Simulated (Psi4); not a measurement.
**MgCl2 (SMILES [Cl][Mg][Cl]): CCSD/cc-pVTZ**

What is the energy change on altering one bond length of MgCl2 at CCSD/cc-pVTZ? The job is set up through a QCSchema input.

The calculation is run with Psi4 1.11.

1 further run of the same task is left out (set aside as unsound or not needed).

## (1) The system as given

MgCl2: 3 atoms, total charge 0, spin state singlet. As SMILES, `[Cl][Mg][Cl]`. Geometry: relaxed at PBE0-D4/def2-TZVP.

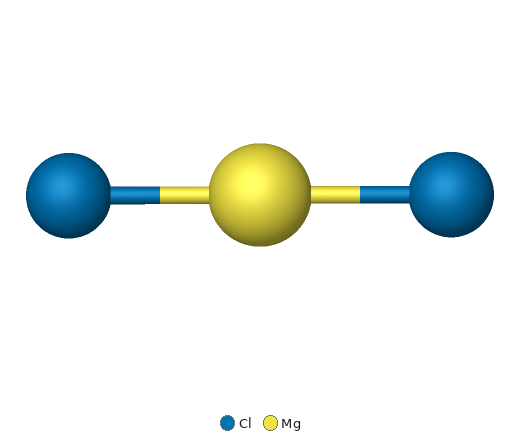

Viewed from a chosen angle; chlorine blue, magnesium yellow.

## (2) The energy at CCSD/cc-pVTZ

The input, job.json:

```json
{
 "schema_name": "qcschema_input",
 "schema_version": 1,
 "molecule": {
  "schema_name": "qcschema_molecule",
  "schema_version": 2,
  "symbols": ["Cl", "Mg", "Cl"],
  "geometry": [0.87721087, 3.86033253, 0.8866595, -0.0096376, -0.04006219, -0.00888171, -0.88836025, -3.94272459, -0.9025332],
  "molecular_charge": 0,
  "molecular_multiplicity": 1,
  "fix_symmetry": "c1"
 },
 "driver": "energy",
 "model": {
  "method": "ccsd",
  "basis": "cc-pVTZ"
 },
 "keywords": {
  "puream": true,
  "e_convergence": 1e-09,
  "d_convergence": 1e-08,
  "scf_type": "pk",
  "num_frozen_docc": 11
 }
}
```

The run is started by

```
$ psi4 --qcschema job.json -n 1 --memory 1600MB
```

stdout:

```text
[...]
  Running in c1 symmetry.
[...]
  Nuclear repulsion =  134.789972198390871
[...]
  Multiplicity = 1
[...]
  Nalpha       = 23
  Nbeta        = 23
[...]
    Number of basis functions: 102
[...]
   @RHF iter   1: -1118.77415121310241   -7.06361e-01   3.01922e-03 ADIIS/DIIS
[...]
   @RHF iter   9: -1118.82506464497101   -3.04681e-11   6.06731e-09 DIIS
[...]
    Orbital Energies [Eh]
    ---------------------
    Doubly Occupied:
       1A   -104.802140     2A   -104.802140     3A    -49.094213
       4A    -10.528556     5A    -10.528554     6A     -7.994820
       7A     -7.994818     8A     -7.994214     9A     -7.994214
      10A     -7.994212    11A     -7.994212    12A     -3.834482
      13A     -2.355463    14A     -2.355463    15A     -2.354276
      16A     -1.052282    17A     -1.048115    18A     -0.506601
      19A     -0.479141    20A     -0.454392    21A     -0.454392
      22A     -0.449806    23A     -0.449806
[...]
  @RHF Final Energy: -1118.82506464497101
   => Energetics <=
    Nuclear Repulsion Energy =            134.7899721983908705
    One-Electron Energy =               -1820.1974479790887926
    Two-Electron Energy =                 566.5824111357269430
    Total Energy =                      -1118.8250646449710075
[...]
 Multipole Moments:
 ------------------------------------------------------------------------------------
     Multipole            Electronic (a.u.)      Nuclear  (a.u.)        Total (a.u.)
 ------------------------------------------------------------------------------------
 L = 1.  Multiply by 2.5417464519 to convert [e a0] to [Debye]
 Dipole X            :         -0.0036523           -0.0010543           -0.0047066
 Dipole Y            :          0.0010049            0.0002905            0.0012954
 Dipole Z            :          0.0000000           -0.0000000            0.0000000
 Magnitude           :                                                    0.0048816
[...]
      * MP2 total energy                      = -1119.252981460568662
[...]
      * CCSD total energy                     = -1119.285765614650472
[...]
```

The result, in JSON:

```text
{
 "driver": "energy",
 "model": {
  "method": "ccsd",
  "basis": "cc-pVTZ"
 },
 "success": true,
 "return_result": -1119.2857656146505,
 "properties": {
  "calcinfo_nbasis": 102,
  "calcinfo_nmo": 102,
  "calcinfo_nalpha": 23,
  "calcinfo_nbeta": 23,
  "calcinfo_natom": 3,
  "nuclear_repulsion_energy": 134.78997219839087,
  "return_energy": -1119.2857656146505,
  "scf_one_electron_energy": -1820.1974479790888,
  "scf_two_electron_energy": 566.5824111357269,
  "scf_dipole_moment": [-0.0047066025668463796, 0.001295414518149629, 1.207882657771463e-15],
  "scf_total_energy": -1118.825064644971,
  "scf_iterations": 9,
  "mp2_same_spin_correlation_energy": -0.10805306787634616,
  "mp2_opposite_spin_correlation_energy": -0.31986374771780507,
  "mp2_singles_energy": -1.2536013899522077e-27,
  "mp2_doubles_energy": -0.42791681559415123,
  "mp2_correlation_energy": -0.42791681559415123,
  "mp2_total_energy": -1119.2529814605687,
  "ccsd_same_spin_correlation_energy": -0.10318415352593507,
  "ccsd_opposite_spin_correlation_energy": -0.35751681615005243,
  "ccsd_singles_energy": 0.0,
  "ccsd_doubles_energy": -0.4607009696759875,
  "ccsd_correlation_energy": -0.46070096967598745,
  "ccsd_total_energy": -1119.2857656146505,
  "ccsd_iterations": 13
 }
}
```

It took 38 s on 1 thread of Intel Xeon 6975P-C (Granite Rapids), shared host; peak memory 0.85 GiB.

## (3) The distorted shape at the same level

The input, input.json:

```json
{
  "schema_name": "qcschema_input",
  "schema_version": 1,
  "molecule": {
    "schema_name": "qcschema_molecule",
    "schema_version": 2,
    "symbols": ["Cl", "Mg", "Cl"],
    "geometry": [1.00900226, 4.44565441, 1.02069021, 0.12215379, 0.54525969, 0.125149, -0.88836025, -3.94272459, -0.9025332],
    "molecular_charge": 0,
    "molecular_multiplicity": 1,
    "fix_symmetry": "c1",
    "fix_com": true,
    "fix_orientation": true
  },
  "driver": "energy",
  "model": {
    "method": "ccsd",
    "basis": "cc-pVTZ"
  },
  "keywords": {
    "reference": "rhf",
    "puream": true,
    "e_convergence": 1e-09,
    "d_convergence": 1e-08,
    "scf_type": "pk",
    "num_frozen_docc": 11
  }
}
```

The run is started by

```
$ psi4 --qcschema input.json -n 1 --memory 1600MB
```

stdout:

```text
[...]
  Running in c1 symmetry.
[...]
  Nuclear repulsion =  125.839964456906387
[...]
  Multiplicity = 1
[...]
  Nalpha       = 23
  Nbeta        = 23
[...]
    Number of basis functions: 102
[...]
   @RHF iter   1: -1118.74837844630792   -7.75576e-01   3.11588e-03 DIIS/ADIIS
[...]
   @RHF iter  10: -1118.80828162881562   -5.88898e-11   9.59534e-09 DIIS
[...]
    Orbital Energies [Eh]
    ---------------------
    Doubly Occupied:
       1A   -104.813864     2A   -104.787820     3A    -49.130937
       4A    -10.540078     5A    -10.511536     6A     -8.006339
       7A     -8.005699     8A     -8.005699     9A     -7.977711
      10A     -7.977206    11A     -7.977206    12A     -3.864675
      13A     -2.386451    14A     -2.386451    15A     -2.383277
      16A     -1.060975    17A     -1.018343    18A     -0.506911
      19A     -0.462530    20A     -0.462530    21A     -0.453513
      22A     -0.425596    23A     -0.425596
[...]
  @RHF Final Energy: -1118.80828162881562
   => Energetics <=
    Nuclear Repulsion Energy =            125.8399644569063867
    One-Electron Energy =               -1802.1546126849741540
    Two-Electron Energy =                 557.5063665992521464
    Total Energy =                      -1118.8082816288156209
[...]
 Multipole Moments:
 ------------------------------------------------------------------------------------
     Multipole            Electronic (a.u.)      Nuclear  (a.u.)        Total (a.u.)
 ------------------------------------------------------------------------------------
 L = 1.  Multiply by 2.5417464519 to convert [e a0] to [Debye]
 Dipole X            :         -3.3955904            3.5167596            0.1211692
 Dipole Y            :        -14.5334974           15.0929232            0.5594259
 Dipole Z            :         -3.3836930            3.5104572            0.1267642
 Magnitude           :                                                    0.5862665
[...]
      * MP2 total energy                      = -1119.235119332677641
[...]
      * CCSD total energy                     = -1119.267702065332969
[...]
```

The result, in JSON:

```text
{
 "driver": "energy",
 "model": {
  "method": "ccsd",
  "basis": "cc-pVTZ"
 },
 "success": true,
 "return_result": -1119.267702065333,
 "properties": {
  "calcinfo_nbasis": 102,
  "calcinfo_nmo": 102,
  "calcinfo_nalpha": 23,
  "calcinfo_nbeta": 23,
  "calcinfo_natom": 3,
  "nuclear_repulsion_energy": 125.83996445690639,
  "return_energy": -1119.267702065333,
  "scf_one_electron_energy": -1802.1546126849742,
  "scf_two_electron_energy": 557.5063665992521,
  "scf_dipole_moment": [0.12116921750181353, 0.5594258664790868, 0.12676417957977026],
  "scf_total_energy": -1118.8082816288156,
  "scf_iterations": 10,
  "mp2_same_spin_correlation_energy": -0.10750118194522196,
  "mp2_opposite_spin_correlation_energy": -0.3193365219176311,
  "mp2_singles_energy": -1.1691028837796456e-27,
  "mp2_doubles_energy": -0.4268377038628531,
  "mp2_correlation_energy": -0.4268377038628531,
  "mp2_total_energy": -1119.2351193326776,
  "ccsd_same_spin_correlation_energy": -0.10236948279834962,
  "ccsd_opposite_spin_correlation_energy": -0.35705095371999224,
  "ccsd_singles_energy": 0.0,
  "ccsd_doubles_energy": -0.45942043651834186,
  "ccsd_correlation_energy": -0.4594204365183419,
  "ccsd_total_energy": -1119.267702065333,
  "ccsd_iterations": 16
 }
}
```

It took 41 s on 1 thread of Intel Xeon 6975P-C (Granite Rapids), shared host; peak memory 0.85 GiB.

## (4) Results

Level: CCSD/cc-pVTZ, 11 core orbitals frozen.

| quantity | value |
| --- | --- |
| first shape: total energy | -1119.28577 Eh |
| first shape: HOMO energy (Hartree–Fock orbitals) | -12.24 eV |
| first shape: LUMO energy (Hartree–Fock orbitals) | 0.53 eV |
| first shape: HOMO–LUMO gap (Hartree–Fock orbitals) | 12.77 eV |
| first shape: correlation energy (11 core orbitals frozen) | -460.7 mEh |
| first shape: T1 diagnostic | 0.006 |
| distorted shape: total energy | -1119.26770 Eh |
| distorted shape: HOMO energy (Hartree–Fock orbitals) | -11.58 eV |
| distorted shape: LUMO energy (Hartree–Fock orbitals) | 0.07 eV |
| distorted shape: HOMO–LUMO gap (Hartree–Fock orbitals) | 11.65 eV |
| distorted shape: correlation energy (11 core orbitals frozen) | -459.4 mEh |
| distorted shape: T1 diagnostic | 0.007 |
| energy change with the Mg2–Cl3 bond stretched from 2.169 to 2.494 Å | 0.492 eV |

**Reading.** With the Mg2–Cl3 bond stretched from 2.169 to 2.494 Å the energy rises by 0.49 eV (47.4 kJ/mol). The first shape isn't relaxed at this level, so the change isn't measured from a minimum.
